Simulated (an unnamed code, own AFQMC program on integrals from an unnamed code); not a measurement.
# AlBGeH (quartet): quantum Monte Carlo beside coupled cluster at distance Al1–H4 = 1.586 Å, cc-pVDZ, part 2 of 2

unnamed code, Gaussian basis, and an in-house AFQMC program on its integrals; all values are calculated; cc-pVDZ, frozen cores. Earlier steps stand in the parts before.

### 10 Phaseless AFQMC, CISD trial on UHF

It reads the integrals that the CCSD(T) run on this determinant wrote.

Run with:

```sh
> afqmc ham --method phaseless --trial cisd --walkers 60 --populations 1 --least-time 40 --time-step 0.005 --steps-per-block 50 --equilibration-blocks 28 --max-blocks 300 --target-error 0.0004 --factor-cut 1e-05 --start spin_pure --seed 2681 --release-times 0.24,0.51,0.99,1.62,2.4 --release-step 0.03 --release-every 4 --taylor-order 6
```

What it wrote:

```text
orbitals 44  electrons 7 4  factors 363 of 686
reference energy -2342.38200999 Eh
CCSD correlation -0.21521548 Eh in 14 cycles, weight of the determinant in the CISD state 0.8267
energy of the start -2342.595535 Eh
 block  time / (1/Eh)  mean weight  energy / Eh
     1     0.250  1.0002  -2342.592513
     2     0.500  0.9988  -2342.595131
     3     0.750  0.9993  -2342.597113
     4     1.000  0.9993  -2342.596972
     5     1.250  1.0008  -2342.595930
     6     1.500  1.0016  -2342.601558
     7     1.750  1.0000  -2342.603927
     8     2.000  1.0003  -2342.608052
     9     2.250  1.0001  -2342.607654
    10     2.500  0.9992  -2342.608306
    17     4.250  1.0000  -2342.607242
    25     6.250  0.9999  -2342.609370
    33     8.250  0.9990  -2342.612506
    41    10.250  0.9987  -2342.608808
    49    12.250  0.9989  -2342.610404
    57    14.250  1.0015  -2342.612972
    65    16.250  1.0007  -2342.607981
    73    18.250  1.0006  -2342.603661
    81    20.250  1.0011  -2342.616984
    89    22.250  0.9994  -2342.608695
    97    24.250  1.0015  -2342.613245
   105    26.250  0.9969  -2342.605331
   113    28.250  1.0030  -2342.616236
   121    30.250  0.9986  -2342.609781
   129    32.250  0.9975  -2342.608452
   137    34.250  1.0007  -2342.616208
   145    36.250  1.0013  -2342.612084
   153    38.250  0.9995  -2342.606605
   161    40.250  0.9992  -2342.609461
   169    42.250  1.0002  -2342.606371
   177    44.250  1.0025  -2342.611093
   185    46.250  0.9989  -2342.602741
   193    48.250  0.9994  -2342.600488
   201    50.250  1.0008  -2342.600262
   209    52.250  0.9998  -2342.604348
   217    54.250  0.9992  -2342.613686
   225    56.250  1.0003  -2342.622325
   233    58.250  1.0010  -2342.611889
   241    60.250  1.0009  -2342.608898
   249    62.250  0.9987  -2342.605941
   257    64.250  1.0011  -2342.611046
   265    66.250  0.9997  -2342.603854
   273    68.250  1.0004  -2342.623064
   281    70.250  1.0003  -2342.607966
   289    72.250  0.9999  -2342.609239
   297    74.250  0.9994  -2342.614242
   305    76.250  0.9993  -2342.605963
   313    78.250  0.9992  -2342.611993
   321    80.250  1.0009  -2342.608098
blocks merged  error / Eh  count
     1  0.000291  300
     2  0.000374  150
     4  0.000474  75
     8  0.000568  37
    16  0.000536  18
    32  0.000504  9
released: time / (1/Eh)  energy / Eh  error  mean overlap
  0.24  -2342.610838  0.000587  1.0045
  0.51  -2342.611808  0.000498  0.9965
  0.99  -2342.611396  0.000564  0.9979
  1.62  -2342.611493  0.000595  1.0121
  2.40  -2342.611294  0.000833  1.0326
energy -2342.610414 +/- 0.000568 Eh
```

Hardware: 1 thread of Intel Xeon 6975P-C (Granite Rapids), shared host.

Energy -63745.6768 ± 0.0155 eV. Caveats: constraint bias not in the error.

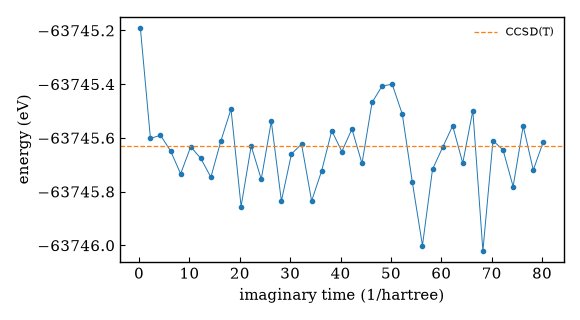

Block energies along the walk.

### 11 Phaseless AFQMC, single-determinant trial on UHF

It reads the integrals that the CCSD(T) run on this determinant wrote.

Run with:

```sh
> afqmc ham --method phaseless --trial hf --walkers 120 --populations 1 --least-time 40 --time-step 0.005 --steps-per-block 20 --equilibration-blocks 112 --max-blocks 600 --target-error 0.0012000000000000001 --factor-cut 1e-05 --start spin_pure --seed 5437 --taylor-order 6
```

What it wrote:

```text
orbitals 44  electrons 7 4  factors 363 of 686
reference energy -2342.38200999 Eh
CCSD correlation -0.21521548 Eh in 14 cycles, weight of the determinant in the CISD state 0.8267
energy of the start -2342.382585 Eh
 block  time / (1/Eh)  mean weight  energy / Eh
     1     0.100  1.0008  -2342.409168
     2     0.200  1.0003  -2342.432142
     3     0.300  1.0010  -2342.454234
     4     0.400  1.0013  -2342.471782
     5     0.500  1.0013  -2342.485476
     6     0.600  1.0014  -2342.498093
     7     0.700  1.0016  -2342.509547
     8     0.800  1.0004  -2342.524355
     9     0.900  1.0019  -2342.525779
    10     1.000  0.9993  -2342.544122
    18     1.800  0.9994  -2342.569624
    35     3.500  0.9999  -2342.600722
    52     5.200  0.9986  -2342.611946
    69     6.900  1.0006  -2342.618971
    86     8.600  0.9984  -2342.611061
   103    10.300  0.9993  -2342.617804
   120    12.000  1.0011  -2342.598630
   137    13.700  1.0000  -2342.587081
   154    15.400  0.9983  -2342.601032
   171    17.100  0.9999  -2342.612190
   188    18.800  0.9985  -2342.606291
   205    20.500  1.0002  -2342.631592
   222    22.200  1.0002  -2342.622123
   239    23.900  1.0005  -2342.596997
   256    25.600  1.0008  -2342.600049
   273    27.300  0.9993  -2342.611402
   290    29.000  1.0000  -2342.588442
   307    30.700  1.0000  -2342.613998
   324    32.400  1.0008  -2342.606617
   341    34.100  0.9996  -2342.603474
   358    35.800  0.9998  -2342.602031
   375    37.500  1.0000  -2342.581248
   392    39.200  0.9986  -2342.593846
   409    40.900  1.0006  -2342.604765
   426    42.600  0.9987  -2342.606249
   443    44.300  0.9989  -2342.638684
   460    46.000  1.0006  -2342.584701
   477    47.700  1.0004  -2342.599903
   494    49.400  1.0018  -2342.597249
   511    51.100  0.9976  -2342.633870
   528    52.800  0.9992  -2342.600714
   545    54.500  0.9994  -2342.610069
   562    56.200  0.9988  -2342.607578
   579    57.900  1.0010  -2342.614577
   596    59.600  0.9992  -2342.607349
   613    61.300  0.9999  -2342.601018
   630    63.000  1.0006  -2342.599410
   647    64.700  1.0007  -2342.597502
   664    66.400  0.9986  -2342.605576
   681    68.100  0.9998  -2342.624192
   698    69.800  0.9994  -2342.596279
blocks merged  error / Eh  count
     1  0.000630  600
     2  0.000858  300
     4  0.001155  150
     8  0.001490  75
    16  0.001878  37
    32  0.001931  18
    64  0.001757  9
energy -2342.607591 +/- 0.001931 Eh
```

Hardware: 1 thread of Intel Xeon 6975P-C (Granite Rapids), shared host.

Energy -63745.6000 ± 0.0525 eV. Caveats: constraint bias not in the error; error above the target.

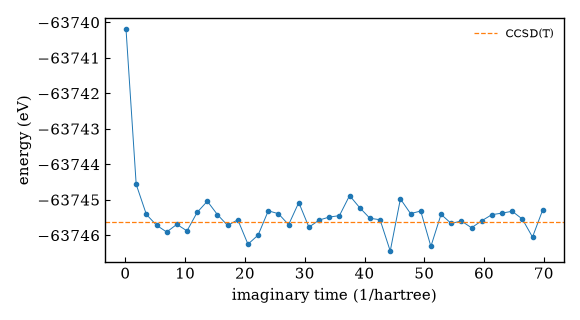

Block energies along the walk.

### 12 Free-projection AFQMC, CISD trial on UHF

It reads the integrals that the CCSD(T) run on this determinant wrote.

Run with:

```sh
> afqmc ham --method free --trial cisd --walkers 60 --time-step 0.03 --max-blocks 80 --target-error 0.0004 --factor-cut 1e-05 --seed 3389 --times 0,0.21,0.42,0.81,1.2,1.8,2.4,3 --taylor-order 8
```

What it wrote:

```text
orbitals 44  electrons 7 4  factors 363 of 686
reference energy -2342.38200999 Eh
CCSD correlation -0.21521548 Eh in 14 cycles, weight of the determinant in the CISD state 0.8267
repeat  energy at the last time / Eh  error
    10  -2342.611523  0.001492
    20  -2342.610484  0.000863
    30  -2342.611423  0.000802
    40  -2342.611423  0.000690
    50  -2342.611998  0.000656
    60  -2342.611973  0.000583
    70  -2342.611731  0.000547
    80  -2342.611675  0.000518
time / (1/Eh)  energy / Eh  error  mean overlap
  0.00  -2342.597251  0.000177  1.2096
  0.21  -2342.601547  0.000231  1.2045
  0.42  -2342.604124  0.000242  1.2058
  0.81  -2342.606746  0.000256  1.2176
  1.20  -2342.607972  0.000295  1.2281
  1.80  -2342.609554  0.000384  1.2466
  2.40  -2342.610788  0.000446  1.2400
  3.00  -2342.611675  0.000518  1.2325
energy -2342.611675 +/- 0.000518 Eh
```

Hardware: 1 thread of Intel Xeon 6975P-C (Granite Rapids), shared host.

Energy -63745.7111 ± 0.0141 eV. The run doesn't count as converged. Caveats: remainder of the start not in the error; start not forgotten.

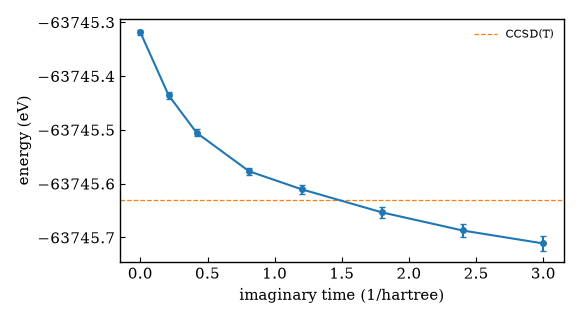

Energy against projection time, with error bars.

### 13 AFQMC on the ladder

On the UHF determinant, counted from CCSDT(Q) (a yardstick, not exact):

```
                                                             level  energy (eV)  from CCSDT(Q) (kJ/mol)  statistical error (kJ/mol)
                                                                HF  -63739.4616                  +603.3                                     
                                                               MP2  -63744.3179                  +134.7                                     
                                                              CCSD  -63745.3179                   +38.2                                     
                                                           CCSD(T)  -63745.6308                    +8.0                                     
                                                          CCSDT(Q)  -63745.7139                     0.0                                     
               Phaseless AFQMC, CISD trial, step 0.005, 60 walkers  -63745.6768                    +3.6                         1.5
Phaseless AFQMC, single-determinant trial, step 0.005, 120 walkers  -63745.6000                   +11.0                         5.1
```

The functionals' totals stand on their own zeros and serve differences with other points: PBE -63789.009 eV; r2SCAN -63800.905 eV; PBE0 -63791.173 eV; B3LYP -63804.089 eV; wB97M-V -63798.238 eV; B2PLYP -63786.733 eV.

### 14 What came out

This closing draws on all 2 parts.

| quantity | value |
| --- | --- |
| CCSD(T) on UHF from CCSDT(Q) | +8.0 kJ/mol |
| Phaseless AFQMC, CISD trial on UHF from CCSDT(Q) | +3.6 ± 1.5 kJ/mol |
| Phaseless AFQMC, single-determinant trial on UHF from CCSDT(Q) | +11.0 ± 5.1 kJ/mol |

On UHF the phaseless walk with the CISD trial lies +3.6 kJ/mol from CCSDT(Q), within three error bars. Error bars are statistical and leave out the constraint, the time step and what remains of the start.
